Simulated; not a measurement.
## What a change does: single-point calculation on C$_{11}$H$_{14}$Zr

System: C$_{11}$H$_{14}$Zr, charge +1, multiplicity 2.
Method of run 1: UKS PBE-D4/def2-SVP.

The geometry comes from this level: r2SCAN-D4/def2-SVP. Text and figures count atoms from 1; the logs count them from 0 in places.

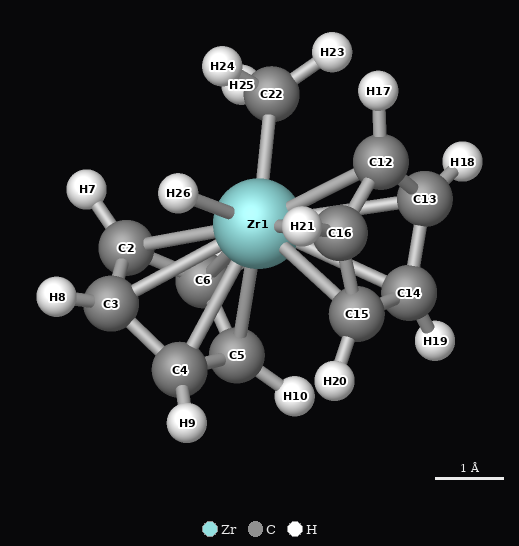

The structure as given in the input (ball-and-stick view, seen at a tilt; atoms are numbered from 1 in the order of the input). Sticks mark near contacts.

### Input, run 1
```yaml
crystal:
  periodic: [false, false, false]
  atoms:
    - {symbol: Zr, position_ang: [0.320429, -0.091892, 0.012463]}
    - {symbol: C, position_ang: [0.511396, 0.239576, 2.514424]}
    - {symbol: C, position_ang: [0.148144, -1.121226, 2.318321]}
    - {symbol: C, position_ang: [-1.150130, -1.142817, 1.743676]}
    - {symbol: C, position_ang: [-1.593931, 0.205494, 1.599627]}
    - {symbol: C, position_ang: [-0.566920, 1.057401, 2.085088]}
    - {symbol: H, position_ang: [1.463085, 0.595769, 2.912791]}
    - {symbol: H, position_ang: [0.756769, -1.990424, 2.563929]}
    - {symbol: H, position_ang: [-1.715823, -2.036172, 1.474038]}
    - {symbol: H, position_ang: [-2.563596, 0.524717, 1.214544]}
    - {symbol: H, position_ang: [-0.591483, 2.147459, 2.103223]}
    - {symbol: C, position_ang: [0.662119, -0.193713, -2.494572]}
    - {symbol: C, position_ang: [-0.361882, 0.763024, -2.273835]}
    - {symbol: C, position_ang: [-1.477507, 0.086488, -1.713287]}
    - {symbol: C, position_ang: [-1.145946, -1.298226, -1.614221]}
    - {symbol: C, position_ang: [0.173755, -1.471768, -2.105645]}
    - {symbol: H, position_ang: [1.660311, 0.015674, -2.883761]}
    - {symbol: H, position_ang: [-0.295466, 1.832471, -2.473510]}
    - {symbol: H, position_ang: [-2.433249, 0.539278, -1.445574]}
    - {symbol: H, position_ang: [-1.799765, -2.087302, -1.240098]}
    - {symbol: H, position_ang: [0.718756, -2.412583, -2.169243]}
    - {symbol: C, position_ang: [1.654858, 1.701447, -0.067315]}
    - {symbol: H, position_ang: [1.822973, 2.259551, -1.000588]}
    - {symbol: H, position_ang: [2.509422, 0.973262, 0.019772]}
    - {symbol: H, position_ang: [1.749111, 2.389684, 0.785565]}
    - {symbol: H, position_ang: [1.544572, -1.485190, 0.134190]}
basis:
  gaussian: {orbitals: def2-SVP, initial_orbitals: start.molden}
total_charge: 1
magnetization: {spin_polarized: true, initial_magnetization: 1}
hamiltonian: {xc: pbe, dispersion: d4}
scf: {omitted_lower_state_checks: [starts]}
output: {orbitals: {seedname: orbitals}}
```

Launched with:
```bash
dft run in.yaml --threads 4 --pin off --events-out ev --progress --plain --max-ram 6963MiB
```

Hardware: 4 threads of Arm Neoverse V2, 23 GiB of memory available, shared host.

### Output (run 1)
```
Functional definition: PBE
  parameter kappa = 0.804
  parameter beta = 0.06672455060314922
  exchange = pbe_x(kappa = kappa, mu = beta*pi^2/3)
  correlation = pbe_c(beta = beta)
these checks for a lower state are left out or cut short: starts
2828 factors; their error is unknown
mean field evaluation 1: about -12885.3304 eV, gradient 6.3e0 eV
mean field evaluation 2: about -12885.5277 eV, gradient 3.0e-1 eV
mean field evaluation 4: about -12885.3751 eV, gradient 4.9e-2 eV
mean field evaluation 8: about -12885.3752 eV, gradient 3.4e-5 eV
mean field -12885.37517483 eV, -473.5288036541 hartree, gradient 5.3e-6 eV, S^2 0.753383; 0 other end points of the search recorded, 0 dependent functions left out
reference -12885.37525175 eV, -473.5288064807 hartree; 46, 45 occupied and 209, 210 virtual orbitals, 2828 factors
Total energy: -12886.14006860 eV, -473.5569129818 hartree
Checks for a lower state left out: starts
```

The input of run 2 differs as follows (lines with − go, lines with + come):
```diff
-hamiltonian: {xc: pbe, dispersion: d4}
+hamiltonian: {xc: {name: BHLYP}, dispersion: d4}
```

Predict how the results change.

The total energies belong to different models, so their difference says nothing on which is more stable or more accurate. The HOMO goes from −10.52 to −12.04 eV. The LUMO goes from −10.35 to −8.93 eV. On the same kind of shared host run 2 took about 2.1 times as long.

### Output (run 2)
```
Functional definition: BHLYP
  parameter a = 0.5
  exchange = (1 - a)*b88_x + a*exact_x
  correlation = lyp_c
these checks for a lower state are left out or cut short: starts
3124 factors; their error is unknown
mean field evaluation 1: about -12889.3310 eV, gradient 6.4e0 eV
mean field evaluation 2: about -12889.5702 eV, gradient 4.8e-1 eV
mean field evaluation 4: about -12889.6791 eV, gradient 2.6e0 eV
mean field evaluation 8: about -12889.7233 eV, gradient 1.2e-2 eV
mean field -12889.72325373 eV, -473.6885926063 hartree, gradient 2.4e-5 eV, S^2 0.753703; 0 other end points of the search recorded, 0 dependent functions left out
reference -12889.72351624 eV, -473.6886022534 hartree; 46, 45 occupied and 209, 210 virtual orbitals, 3124 factors
Total energy: -12890.68028015 eV, -473.7237626786 hartree
Checks for a lower state left out: starts
```

### The two runs side by side

| quantity | run 1 | run 2 |
| --- | --- | --- |
| outcome | converged | converged |
| total energy (hartree) | −473.556913 | −473.723763 |
| HOMO (eV) | −10.52 | −12.04 |
| LUMO (eV) | −10.35 | −8.93 |
| ⟨S²⟩ | 0.753 | 0.754 |
| basis functions | 255 | 255 |
| wall time (shared host) | 21 s | 45 s |
